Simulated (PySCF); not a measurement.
**Run report: C$_{8}$H$_{8}$Si, NMR shielding calculation**

The run: NMR shielding calculation of C$_{8}$H$_{8}$Si, SMILES C#C[SiH2]c1ccccc1. Method and program: GIAO PBE0/pcSseg-1 NMR shielding, non-relativistic, gas phase (PySCF 2.14.0).

The geometry comes from this level: GFN2-xTB. Figures and captions count atoms from 1; the log counts them from 0 in places.

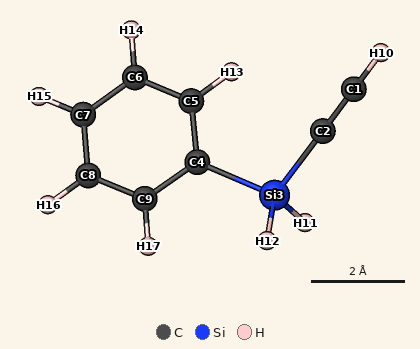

Figure 1. The structure (ball-and-stick view, seen at a tilt; atoms are numbered from 1 in the order of the input).

## The input
```
{"job": {"kind": "nmr", "xc": "PBE0", "basis": "pcSseg-1"}, "charge": 0, "multiplicity": 1}
C      3.863514     0.359368     0.492881
C      2.928429    -0.305125     0.133534
Si     1.480615    -1.321976    -0.409486
C     -0.089685    -0.392698     0.082061
C     -0.100476     0.993565     0.206595
C     -1.259402     1.672939     0.536297
C     -2.435885     0.973950     0.747962
C     -2.443396    -0.405950     0.633148
C     -1.280423    -1.077955     0.304005
H      4.683208     0.938777     0.809859
H      1.543396    -1.482641    -1.869674
H      1.531445    -2.622440     0.270671
H      0.815888     1.544665     0.046404
H     -1.246074     2.749700     0.630604
H     -3.343925     1.500868     1.003683
H     -3.357845    -0.956988     0.802499
H     -1.296382    -2.156029     0.218508
```

The first line tells a small driver script what to run in PySCF; the rest is the geometry in Å.

Launched with:
```bash
OMP_NUM_THREADS=1 python <driver script> task.json out
```

## The program's output
```
coarse grid: 15272 points
cycle   1  E = -598.4348851926  dE =  1.359e+00  |g| = 4.619e-01  |ddm| = 4.114e+00
cycle   2  E = -598.4303098689  dE =  4.575e-03  |g| = 4.859e-01  |ddm| = 1.175e+00
cycle   3  E = -598.4911207961  dE = -6.081e-02  |g| = 9.722e-02  |ddm| = 5.495e-01
cycle   4  E = -598.4926313197  dE = -1.511e-03  |g| = 5.766e-02  |ddm| = 1.045e-01
cycle   5  E = -598.4934843866  dE = -8.531e-04  |g| = 8.861e-03  |ddm| = 5.125e-02
cycle   6  E = -598.4935018559  dE = -1.747e-05  |g| = 3.249e-03  |ddm| = 1.108e-02
cycle   7  E = -598.4935046176  dE = -2.762e-06  |g| = 9.079e-04  |ddm| = 3.825e-03
final grid: 144568 points
cycle   8  E = -598.5477455698  dE = -3.160e-05  |g| = 7.142e-03  |ddm| = 4.770e-02
cycle   9  E = -598.5477423618  dE =  3.208e-06  |g| = 8.023e-03  |ddm| = 1.699e-02
cycle  10  E = -598.5477595133  dE = -1.715e-05  |g| = 9.192e-04  |ddm| = 8.769e-03
cycle  11  E = -598.5477597016  dE = -1.883e-07  |g| = 3.954e-04  |ddm| = 1.264e-03
cycle  12  E = -598.5477597452  dE = -4.356e-08  |g| = 6.290e-05  |ddm| = 4.327e-04
cycle  13  E = -598.5477597457  dE = -4.977e-10  |g| = 4.572e-05  |ddm| = 8.793e-05
cycle  14  E = -598.5477597462  dE = -5.080e-10  |g| = 1.148e-05  |ddm| = 3.894e-05
```

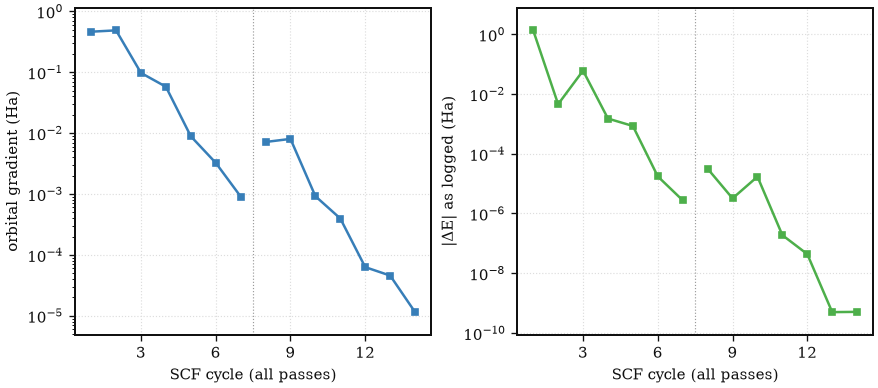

Figure 2. Convergence of the self-consistent field: orbital gradient and size of the energy change against the SCF cycle. The dotted line marks the change from a coarse to the final integration grid. The first 7 cycles use a coarse grid, the final grid takes over at cycle 8, and the field converges after 14 cycles in all.

```
converged SCF energy = -598.5477597462

GIAO shielding tensors (ppm)
atom      isotropic    diamagn.    paramagn.     s11        s22        s33       span
  0 C       81.791     260.166    -178.375     -5.057     -0.394    250.823    255.880
  1 C      100.471     259.567    -159.096      3.074     10.231    288.109    285.035
  2 Si     416.306     881.007    -464.701    376.176    423.327    449.414     73.238
  3 C       51.688     260.470    -208.782    -47.495     12.935    189.625    237.120
  4 C       45.309     253.235    -207.926    -71.116     29.336    177.707    248.823
  5 C       53.320     253.634    -200.314    -59.289     41.104    178.146    237.435
  6 C       51.147     254.455    -203.308    -60.607     34.933    179.115    239.722
  7 C       53.958     253.473    -199.516    -57.959     41.708    178.124    236.083
  8 C       46.986     252.103    -205.117    -69.573     36.469    174.063    243.636
  9 H       29.663      32.888      -3.224     24.192     24.933     39.865     15.673
 10 H       26.575      28.116      -1.541     23.088     25.207     31.432      8.344
 11 H       26.686      28.127      -1.440     22.385     25.995     31.679      9.294
 12 H       23.482      34.197     -10.715     18.929     22.358     29.160     10.232
 13 H       23.978      31.075      -7.097     20.505     24.175     27.254      6.748
 14 H       24.017      29.460      -5.443     20.766     24.452     26.832      6.066
 15 H       24.066      29.642      -5.576     20.643     24.528     27.027      6.383
 16 H       23.988      31.918      -7.930     19.959     23.164     28.840      8.881
```

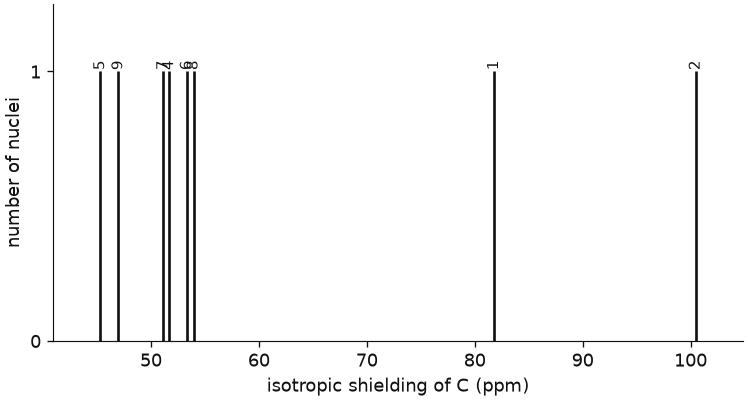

Figure 3. Isotropic shieldings of the carbon nuclei in this fixed geometry, labelled by atom number; shielding grows to the right, so chemical shift grows to the left. The least shielded is C5 (45.3 ppm), the most shielded C2 (100.5 ppm).

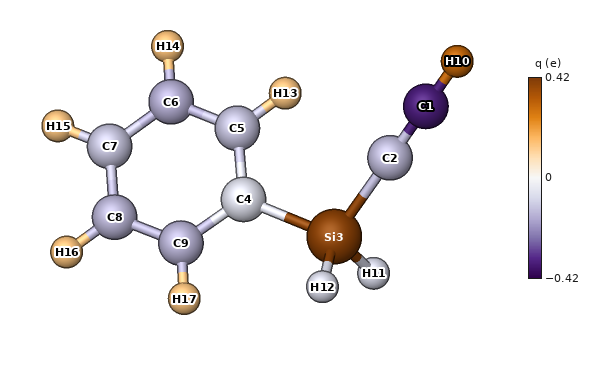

Figure 4. ESP-fitted charges, as the colour of each atom (ball-and-stick view, seen at a tilt; atoms are numbered from 1 in the order of the input). By element: C −0.35 to −0.06, Si +0.40 and H −0.08 to +0.30 e.

## Key numbers

| quantity | value |
| --- | --- |
| outcome | converged |
| total energy | −598.547760 hartree |
| HOMO | −7.45 eV |
| LUMO | −0.68 eV |
| dipole moment | 0.72 D |
| isotropic shielding, C | 45.3 to 100.5 ppm |
| isotropic shielding, Si | 416.3 ppm |
| isotropic shielding, H | 23.5 to 29.7 ppm |
| hardware | 1 CPU thread, shared host |
| wall time | 30 s |
| peak memory | 0.88 GiB |

Hardware used: one thread of Arm Neoverse V1. The machine was shared with other jobs.
